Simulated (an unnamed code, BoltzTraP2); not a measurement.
# NaTlI2 (invented, CuAu-ordered zincblende type): band edges against volume, part 3 of 4

Aim: follow the gap, extrema and masses of NaTlI2 (invented, CuAu-ordered zincblende type) with volume. The cell was relaxed beforehand at this level; its volume lies 28.4 % over that of the starting entry.

unnamed code; DFT PBEsol, scalar-relativistic, plane waves, PAW.

So far, gap on the ground-state mesh (eV): step 2 (tighter thresholds) 2.62; step 3 (curvature at the band edges) 2.62; step 5 (band mesh and path, band mesh 8×8×6, V/V0 1.06) 2.69; step 6 (effective masses, V/V0 1.06) 2.69; step 9 (curvature at the band edges, V/V0 1.03) 2.66.

### 10. Another volume, V/V0 0.97

The next volume of the series.

The cell differs from the one that the last finished run ended in (a 5.268 → 5.163 Å, b 5.268 → 5.163 Å, c 7.518 → 7.374 Å).

The input, input.yaml:

```yaml
crystal:
  lattice:
    - [5.1625404056, 0.0, 0.0]
    - [0.0, 5.1625404056, 0.0]
    - [0.0, 0.0, 7.3735669912]
  atoms:
    - { symbol: Na, position: [0.0, 0.0, 0.0] }
    - { symbol: Tl, position: [0.5, 0.5, 0.5] }
    - { symbol: I, position: [0.0, 0.5, 0.2192142035] }
    - { symbol: I, position: [0.5, 0.0, 0.7807857965] }
kpoints:
  mp_grid: { grid: [6, 6, 4] }
hamiltonian:
  xc: pbesol
scf:
  occupations: { method: gaussian, width: 0.02 }
output:
  forces: true
  stress: true
  eigenvalues: true
relax:
  adjacent_minimum: "off"
  f_tol: 0.001
  max_steps: 60
  cell: { stress_tol: 0.02, fix: [volume] }
```

Run with:

```bash
$ dft run input.yaml --threads 4 --pin off --max-ram 8192MiB --backend cpu --events-out ev --progress --plain --runs-dir out
```

Numbers of over 12 decimals in the logs are rounded to 6 here.

The log of the run:

```text
[...]
Crystal: 4 atoms, lattice volume = 196.519 Å³
Basis set: ecut = 420 eV, 3849 PW (Γ), exchange–correlation on 72×72×100 points (8 copies of the dense FFT grid, shifted against one another)
Bands: 34, of which v1, the nominal top of the filled ones, is band 28 counted from 1 (27 counted from 0)
Symmetry: 8 space group operations
[...]
k-points: 30 of 144 (time reversal used)
[...]
--- Relaxed structure (3 steps of the walk, 3 accepted, 1 SCFs on fresh bases) ---
[...]
cell:  # Å, volume = 196.5190 Å³
    - [5.162576, 0, 0]
    - [0, 5.162576, 0]
    - [0, 0, 7.373466]
  atoms:
    - { symbol: Na, position: [0, 0, 0] }
    - { symbol: Tl, position: [0.5, 0.5, 0.500000] }
    - { symbol: I, position: [0, 0.5, 0.217815] }
    - { symbol: I, position: [0.5, 0, 0.782185] }
[key lines of the parts left out:]
SCF converged after 7 iterations
Free energy (F): -27639.330340 eV
Fermi energy:    3.507304 eV
P = ⅓ Tr σ = 0.3521 GPa (3.521 kbar)
```

Wall time 20 s (4 threads of Arm Neoverse V1, shared host); peak memory 0.57 GiB; 80 s of CPU time.

Step by step:

```
step  energy less that of the first step (eV)  largest force component (eV/Å)  pressure (GPa)  volume (Å³)
   1                                   0.0000                          0.0247            0.37       196.52
   2                                  -0.0002                          0.0069            0.36       196.52
   3                                  -0.0003                          0.0002            0.35       196.52
  4*                                  -0.0003                          0.0002            0.35       196.52
```

Relaxation steps marked * repeat the geometry before them on a plane-wave basis chosen anew for their cell, so energy and pressure can jump there.

The run keeps the 8 symmetry operations that it works with, so distortions that break them were not tested.

```
conventional cell, symmetrised  before  after  change
                         a (Å)   5.163  5.163  +0.0 %
                         b (Å)   5.163  5.163  +0.0 %
                         c (Å)   7.374  7.373  -0.0 %
              volume (Å³/atom)   49.13  49.13  +0.0 %
```

The atoms that moved most (Å, as changes of fractional coordinates times the final cell):

```
atom     dx     dy      dz  length
  I3  0.000  0.000  -0.010   0.010
  I4  0.000  0.000   0.010   0.010
```

The relaxed structure:

```xyz
4
Lattice="5.1626 0.0000 0.0000 0.0000 5.1626 0.0000 0.0000 0.0000 7.3735" Properties=species:S:1:pos:R:3 pbc="T T T"
Na    0.0000    0.0000    0.0000
Tl    2.5813    2.5813    3.6867
I     0.0000    2.5813    1.6060
I     2.5813    0.0000    5.7674
```

The cell grew by 0.0 % in volume. First to last step the energy falls by 0.000 eV, across changes of basis; the largest move, 0.010 Å, is that of I3 and 1 other atom alike.

### 11. Bands over the whole zone, band mesh 8×8×6, V/V0 0.97

The input, input.yaml:

```yaml
crystal:
  lattice:
    - [5.1625758237, 0.0, 0.0]
    - [0.0, 5.1625758237, 0.0]
    - [0.0, 0.0, 7.3734658181]
  atoms:
    - { symbol: Na, position: [0.0, 0.0, 0.0] }
    - { symbol: Tl, position: [0.5, 0.5, 0.5] }
    - { symbol: I, position: [0.0, 0.5, 0.217814781] }
    - { symbol: I, position: [0.5, 0.0, 0.782185219] }
kpoints:
  mp_grid: { grid: [6, 6, 4] }
  band_path:
    path:
      - [[0.0, 0.0, 0.0], [0.0, 0.5, 0.0], [0.5, 0.5, 0.0], [0.0, 0.0, 0.0], [0.0, 0.0, 0.5], [0.0, 0.5, 0.5], [0.5, 0.5, 0.5], [0.0, 0.0, 0.5]]
      - [[0.0, 0.5, 0.0], [0.0, 0.5, 0.5]]
      - [[0.5, 0.5, 0.0], [0.5, 0.5, 0.5]]
    npoints: 8
hamiltonian:
  xc: pbesol
scf:
  occupations: { method: gaussian, width: 0.01 }
  n_extra_bands: 10
output:
  eigenvalues: true
  boltztrap: { nscf_kmesh: [8, 8, 6] }
checkpoint:
  read: start.run
  write: ck
  compress: false
  write_wavefunctions: false
  write_every: 100000
```

The log of the run:

```text
[...]
Crystal: 4 atoms, lattice volume = 196.519 Å³
Basis set: ecut = 420 eV, 3849 PW (Γ)
Bands: 38, of which v1, the nominal top of the filled ones, is band 28 counted from 1 (27 counted from 0)
Symmetry: 8 space group operations
[...]
k-points: 30 of 144 (time reversal used)
[...]
--- Band table (eV; the first three rows and the last of 30) ---
  k-point 0: bands = [... 24 lower, 0.8970, 1.0277, 1.0277, 1.1041, 5.1679, 5.9106, 6.3257, 6.3257, ... 6 higher]
  k-point 1: bands = [... 24 lower, 0.5539, 0.9383, 0.9383, 1.5586, 4.9815, 6.2212, 6.4039, 6.4039, ... 6 higher]
  k-point 2: bands = [... 24 lower, 0.7283, 0.7462, 0.7462, 1.8281, 4.7986, 6.4870, 6.4870, 6.7739, ... 6 higher]
  k-point 29: bands = [... 24 lower, 0.3910, 0.3910, 0.4932, 2.2161, 5.7794, 5.7794, 7.2054, 7.6356, ... 6 higher]
[key lines of the parts left out:]
SCF converged after 3 iterations
Free energy (F): -27639.330368 eV
Fermi energy:    3.507347 eV
```

It took 21 s on 4 threads; peak memory 0.62 GiB; 82 s of CPU time.

The electronic bands at the labelled points (eV, zero at the Fermi level of the run; v1 is the highest filled band, c1 the lowest empty one):

```
    point     v4     v3     v2     v1    c1    c2    c3    c4
        Γ  -2.61  -2.48  -2.48  -2.40  1.66  2.40  2.82  2.82
        X  -3.13  -2.71  -2.68  -1.52  2.14  2.46  2.94  3.67
        M  -3.05  -3.05  -2.88  -1.83  1.53  1.53  3.82  4.09
        Γ  -2.61  -2.48  -2.48  -2.40  1.66  2.40  2.82  2.82
        Z  -2.78  -2.76  -2.76  -1.68  1.29  2.98  2.98  3.27
        R  -2.69  -2.69  -2.68  -2.16  1.89  2.70  2.88  3.82
        A  -3.12  -3.12  -3.01  -1.29  2.27  2.27  3.70  4.13
        Z  -2.78  -2.76  -2.76  -1.68  1.29  2.98  2.98  3.27
jump to X  -3.13  -2.71  -2.68  -1.52  2.14  2.46  2.94  3.67
        R  -2.69  -2.69  -2.68  -2.16  1.89  2.70  2.88  3.82
jump to M  -3.05  -3.05  -2.88  -1.83  1.53  1.53  3.82  4.09
        A  -3.12  -3.12  -3.01  -1.29  2.27  2.27  3.70  4.13
```

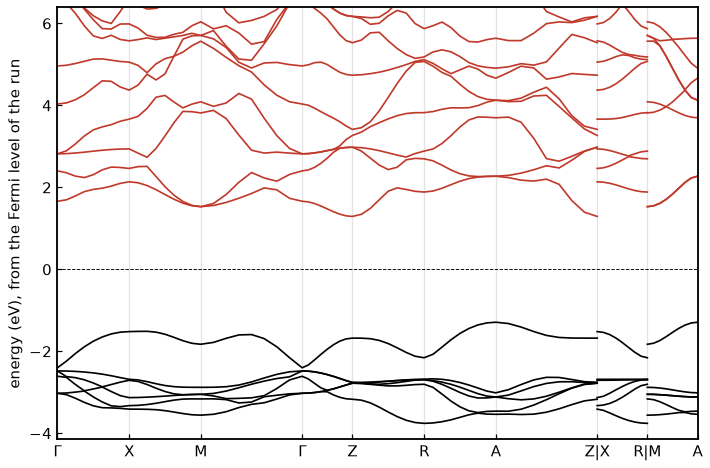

Electronic bands along the path; lines of filled and empty bands in two colours.

On this path the gap is indirect, 2.58 eV, with the valence top at A and the conduction bottom at Z. The least direct gap is 2.97 eV.

### 12. Curvature at the band edges, V/V0 0.97

input.yaml, the sections that differ from step 11:

```yaml
kpoints:
  mp_grid: { grid: [6, 6, 4] }
output:
  eigenvalues: true
  eigenstates:
    kpoints:
      - [0.0, 0.0, -0.5]
      - [0.006573196, 0.0, -0.5]
      - [0.0, 0.006573196, -0.5]
      - [0.0, 0.0, -0.490611812]
      - [0.004647951, 0.004647951, -0.5]
      - [0.004647951, -0.004647951, -0.5]
      - [0.004647951, 0.0, -0.493361548]
      - [0.004647951, 0.0, -0.506638452]
      [... 257 more points cut here ...]
# crystal, hamiltonian, scf, checkpoint: as in step 11
```

The log of the run:

```text
[...]
Crystal: 4 atoms, lattice volume = 196.519 Å³
Basis set: ecut = 420 eV, 3849 PW (Γ)
Bands: 38, of which v1, the nominal top of the filled ones, is band 28 counted from 1 (27 counted from 0)
Symmetry: 8 space group operations
[...]
k-points: 30 of 144 (time reversal used)
[...]
--- Band table (eV; the first three rows and the last of 30) ---
  k-point 0: bands = [... 24 lower, 0.8970, 1.0277, 1.0277, 1.1041, 5.1679, 5.9106, 6.3257, 6.3257, ... 6 higher]
  k-point 1: bands = [... 24 lower, 0.5539, 0.9383, 0.9383, 1.5586, 4.9815, 6.2212, 6.4039, 6.4039, ... 6 higher]
  k-point 2: bands = [... 24 lower, 0.7283, 0.7462, 0.7462, 1.8281, 4.7986, 6.4870, 6.4870, 6.7739, ... 6 higher]
  k-point 29: bands = [... 24 lower, 0.3910, 0.3910, 0.4932, 2.2161, 5.7794, 5.7794, 7.2054, 7.6356, ... 6 higher]
[key lines of the parts left out:]
SCF converged after 3 iterations
Free energy (F): -27639.330368 eV
Fermi energy:    3.507347 eV
```

The job ended after 50 s (4 threads; peak memory 1.1 GiB; 3.3 min of CPU time).

At V/V0 = 0.97 the gap is 2.58 eV, from A to Z, against 2.66 eV (A to Z) at 1.03.

### 13. Another volume, V/V0 0.94

The next volume of the series.

The cell differs from the one that the last finished run ended in (a 5.163 → 5.109 Å, b 5.163 → 5.109 Å, c 7.373 → 7.297 Å).

The input, input.yaml:

```yaml
crystal:
  lattice:
    - [5.1087600321, 0.0, 0.0]
    - [0.0, 5.1087600321, 0.0]
    - [0.0, 0.0, 7.2967534157]
  atoms:
    - { symbol: Na, position: [0.0, 0.0, 0.0] }
    - { symbol: Tl, position: [0.5, 0.5, 0.5] }
    - { symbol: I, position: [0.0, 0.5, 0.2192142035] }
    - { symbol: I, position: [0.5, 0.0, 0.7807857965] }
kpoints:
  mp_grid: { grid: [6, 6, 4] }
hamiltonian:
  xc: pbesol
scf:
  occupations: { method: gaussian, width: 0.02 }
output:
  forces: true
  stress: true
  eigenvalues: true
relax:
  adjacent_minimum: "off"
  f_tol: 0.001
  max_steps: 60
  cell: { stress_tol: 0.02, fix: [volume] }
```

The log of the run:

```text
[...]
Crystal: 4 atoms, lattice volume = 190.441 Å³
Basis set: ecut = 420 eV, 3721 PW (Γ), exchange–correlation on 72×72×100 points (8 copies of the dense FFT grid, shifted against one another)
Bands: 34, of which v1, the nominal top of the filled ones, is band 28 counted from 1 (27 counted from 0)
Symmetry: 8 space group operations
[...]
k-points: 30 of 144 (time reversal used)
[...]
--- Relaxed structure (3 steps of the walk, 3 accepted, 1 SCFs on fresh bases) ---
[...]
cell:  # Å, volume = 190.4411 Å³
    - [5.107945, 0, -1.1309198625082742e-19]
    - [0, 5.107945, 0]
    - [-1.6152732400406267e-19, 0, 7.299081]
  atoms:
    - { symbol: Na, position: [0, 0, 0] }
    - { symbol: Tl, position: [0.5, 0.5, 0.500000] }
    - { symbol: I, position: [1.1043922334803812e-19, 0.5, 0.216428] }
    - { symbol: I, position: [0.5, 0, 0.783572] }
[key lines of the parts left out:]
SCF converged after 7 iterations
Free energy (F): -27639.309265 eV
Fermi energy:    3.779515 eV
P = ⅓ Tr σ = 0.7713 GPa (7.713 kbar)
```

It took 19 s on 4 threads; peak memory 0.57 GiB.

The steps of the relaxation:

```
step  energy less that of the first step (eV)  largest force component (eV/Å)  pressure (GPa)  volume (Å³)
   1                                   0.0000                          0.0535            0.80       190.44
   2                                  -0.0010                          0.0115            0.78       190.44
   3                                  -0.0011                          0.0003            0.77       190.44
  4*                                  -0.0011                          0.0003            0.77       190.44
```

Relaxation steps marked * repeat the geometry before them on a plane-wave basis chosen anew for their cell, so energy and pressure can jump there.

Forces are held to the 8 operations that the run works with; a distortion that breaks them can't arise in this run.

```
conventional cell, symmetrised  before  after  change
                         a (Å)   5.109  5.108  -0.0 %
                         b (Å)   5.109  5.108  -0.0 %
                         c (Å)   7.297  7.299  +0.0 %
              volume (Å³/atom)   47.61  47.61  +0.0 %
```

The atoms that moved most (Å, as changes of fractional coordinates times the final cell):

```
atom     dx     dy      dz  length
  I4  0.000  0.000   0.020   0.020
  I3  0.000  0.000  -0.020   0.020
```

Final coordinates:

```cif
data_structure
_symmetry_space_group_name_H-M 'P 1'
_symmetry_Int_Tables_number 1
_cell_length_a 5.1079
_cell_length_b 5.1079
_cell_length_c 7.2991
_cell_angle_alpha 90.000
_cell_angle_beta 90.000
_cell_angle_gamma 90.000
_cell_volume 190.44
loop_
_atom_site_label
_atom_site_type_symbol
_atom_site_fract_x
_atom_site_fract_y
_atom_site_fract_z
_atom_site_occupancy
Na1 Na 0.00000 0.00000 0.00000 1
Tl2 Tl 0.50000 0.50000 0.50000 1
I3 I 0.00000 0.50000 0.21643 1
I4 I 0.50000 0.00000 0.78357 1
```

The relaxation ends with a largest force component of 2.6e-4 eV/Å.

### 14. Bands over the whole zone, band mesh 8×8×6, V/V0 0.94

The input, input.yaml:

```yaml
crystal:
  lattice:
    - [5.1079452484, 0.0, 0.0]
    - [0.0, 5.1079452484, 0.0]
    - [0.0, 0.0, 7.2990814554]
  atoms:
    - { symbol: Na, position: [0.0, 0.0, 0.0] }
    - { symbol: Tl, position: [0.5, 0.5, 0.5] }
    - { symbol: I, position: [0.0, 0.5, 0.2164283457] }
    - { symbol: I, position: [0.5, 0.0, 0.7835716543] }
kpoints:
  mp_grid: { grid: [6, 6, 4] }
  band_path:
    path:
      - [[0.0, 0.0, 0.0], [0.0, 0.5, 0.0], [0.5, 0.5, 0.0], [0.0, 0.0, 0.0], [0.0, 0.0, 0.5], [0.0, 0.5, 0.5], [0.5, 0.5, 0.5], [0.0, 0.0, 0.5]]
      - [[0.0, 0.5, 0.0], [0.0, 0.5, 0.5]]
      - [[0.5, 0.5, 0.0], [0.5, 0.5, 0.5]]
    npoints: 8
hamiltonian:
  xc: pbesol
scf:
  occupations: { method: gaussian, width: 0.01 }
  n_extra_bands: 10
output:
  eigenvalues: true
  boltztrap: { nscf_kmesh: [8, 8, 6] }
checkpoint:
  read: start.run
  write: ck
  compress: false
  write_wavefunctions: false
  write_every: 100000
```

The log of the run:

```text
[...]
Crystal: 4 atoms, lattice volume = 190.441 Å³
Basis set: ecut = 420 eV, 3721 PW (Γ)
Bands: 38, of which v1, the nominal top of the filled ones, is band 28 counted from 1 (27 counted from 0)
Symmetry: 8 space group operations
[...]
k-points: 30 of 144 (time reversal used)
[...]
--- Band table (eV; the first three rows and the last of 30) ---
  k-point 0: bands = [... 24 lower, 1.1053, 1.2520, 1.2520, 1.3481, 5.4137, 6.1922, 6.6034, 6.6034, ... 6 higher]
  k-point 1: bands = [... 24 lower, 0.7474, 1.1564, 1.1564, 1.8241, 5.2349, 6.4935, 6.6896, 6.6896, ... 6 higher]
  k-point 2: bands = [... 24 lower, 0.9303, 0.9538, 0.9538, 2.1134, 5.0480, 6.7816, 6.7816, 7.0155, ... 6 higher]
  k-point 29: bands = [... 24 lower, 0.5733, 0.5733, 0.6861, 2.5111, 6.0448, 6.0448, 7.4845, 7.8901, ... 6 higher]
[key lines of the parts left out:]
SCF converged after 3 iterations
Free energy (F): -27639.309294 eV
Fermi energy:    3.779558 eV
```

Run time: 20 s. Hardware: 4 threads; peak memory 0.61 GiB.

Electronic bands along the path, in eV, zero at the Fermi level of the run; v1 is the highest filled band, c1 the lowest empty one:

```
    point     v4     v3     v2     v1    c1    c2    c3    c4
        Γ  -2.67  -2.53  -2.53  -2.43  1.63  2.41  2.82  2.82
        X  -3.22  -2.77  -2.75  -1.50  2.13  2.45  2.96  3.68
        M  -3.13  -3.13  -2.95  -1.86  1.47  1.47  3.79  4.17
        Γ  -2.67  -2.53  -2.53  -2.43  1.63  2.41  2.82  2.82
        Z  -2.85  -2.83  -2.83  -1.67  1.27  3.00  3.00  3.24
        R  -2.75  -2.75  -2.75  -2.19  1.87  2.70  2.91  3.84
        A  -3.21  -3.21  -3.09  -1.27  2.27  2.27  3.71  4.11
        Z  -2.85  -2.83  -2.83  -1.67  1.27  3.00  3.00  3.24
jump to X  -3.22  -2.77  -2.75  -1.50  2.13  2.45  2.96  3.68
        R  -2.75  -2.75  -2.75  -2.19  1.87  2.70  2.91  3.84
jump to M  -3.13  -3.13  -2.95  -1.86  1.47  1.47  3.79  4.17
        A  -3.21  -3.21  -3.09  -1.27  2.27  2.27  3.71  4.11
```

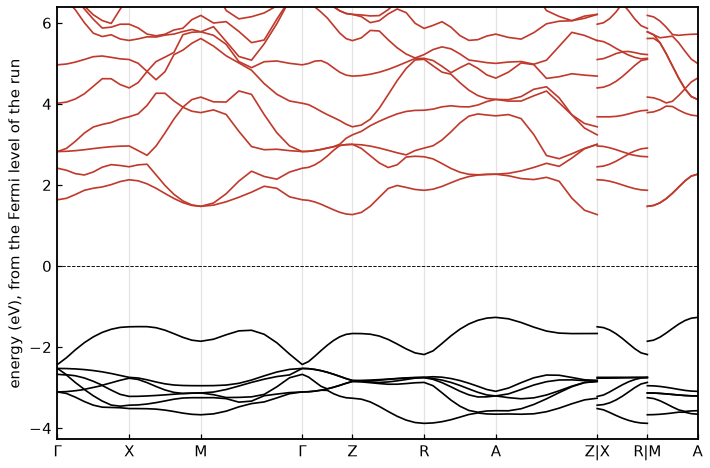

Electronic bands along the path; lines of filled and empty bands in two colours.

On this path the gap is indirect, 2.54 eV, with the valence top at A and the conduction bottom at Z. The least direct gap is 2.93 eV.

### 15. Effective masses, V/V0 0.94

input.yaml, the sections that differ from step 14:

```yaml
kpoints:
  mp_grid: { grid: [6, 6, 4] }
output:
  eigenvalues: true
  eigenstates:
    kpoints:
      - [0.0, 0.0, -0.5]
      - [0.006503638, 0.0, -0.5]
      - [0.0, 0.006503638, -0.5]
      - [0.0, 0.0, -0.490706521]
      - [0.004598766, 0.004598766, -0.5]
      - [0.004598766, -0.004598766, -0.5]
      - [0.004598766, 0.0, -0.493428518]
      - [0.004598766, 0.0, -0.506571482]
      [... 257 more points cut here ...]
# crystal, hamiltonian, scf, checkpoint: as in step 14
```

The log of the run:

```text
[...]
Crystal: 4 atoms, lattice volume = 190.441 Å³
Basis set: ecut = 420 eV, 3721 PW (Γ)
Bands: 38, of which v1, the nominal top of the filled ones, is band 28 counted from 1 (27 counted from 0)
Symmetry: 8 space group operations
[...]
k-points: 30 of 144 (time reversal used)
[...]
--- Band table (eV; the first three rows and the last of 30) ---
  k-point 0: bands = [... 24 lower, 1.1053, 1.2520, 1.2520, 1.3481, 5.4137, 6.1922, 6.6034, 6.6034, ... 6 higher]
  k-point 1: bands = [... 24 lower, 0.7474, 1.1564, 1.1564, 1.8241, 5.2349, 6.4935, 6.6896, 6.6896, ... 6 higher]
  k-point 2: bands = [... 24 lower, 0.9303, 0.9538, 0.9538, 2.1134, 5.0480, 6.7816, 6.7816, 7.0155, ... 6 higher]
  k-point 29: bands = [... 24 lower, 0.5733, 0.5733, 0.6861, 2.5111, 6.0448, 6.0448, 7.4845, 7.8901, ... 6 higher]
[key lines of the parts left out:]
SCF converged after 3 iterations
Free energy (F): -27639.309294 eV
Fermi energy:    3.779558 eV
```

It took 46 s on 4 threads; peak memory 1.1 GiB.

Principal masses from central differences at 0.008 and 0.03 1/Å; none where several bands meet, where no mass tensor could be fitted or where the gap at the point is too small for a parabola. Band extrema:

```
      band          point      k1    k2    k3  valleys in the zone  degeneracy  E - E_VBM (eV)  direct gap there (eV)  m1 (m_e)  m2 (m_e)  m3 (m_e)  DOS mass of one valley (m_e)  conductivity mass (m_e)  non-parabolicity (1/eV)
conduction              Z       0     0  -0.5                    1           1           2.537                  2.935     0.412     0.412     0.732                         0.499                    0.483                        -
conduction              M    -0.5  -0.5     0                    1           2            2.74                  3.329         -         -         -                             -                        -                        -
conduction              R       0  -0.5  -0.5                    2           1           3.137                  4.054     0.844      1.08      1.16                          1.02                     1.01                        -
   valence              A    -0.5  -0.5  -0.5                    1           1               0                  3.534     0.546      1.28      1.28                         0.963                    0.884                        -
   valence  (0.09,-0.5,0)  0.0949  -0.5     0                    4           1         -0.2261                  3.564     0.652      1.88      2.77                          1.51                     1.24                        -
```

At V/V0 = 0.94 the gap is 2.54 eV, from A to Z, against 2.58 eV (A to Z) at 0.97.

(Part 3 of 4 ends here.)

[Launcher and loader lines and one remark on files are left out of these logs.]

[Logs are printed without paths, hosts, clocks, repeated set-up lines and the standing remarks that a program may print on its own settings, such as how far it seeks lower states.]

[Hosts, paths, dates, database ids (printed as entryN), source tags and the programs' standing remarks are cut or masked in the printed files.]
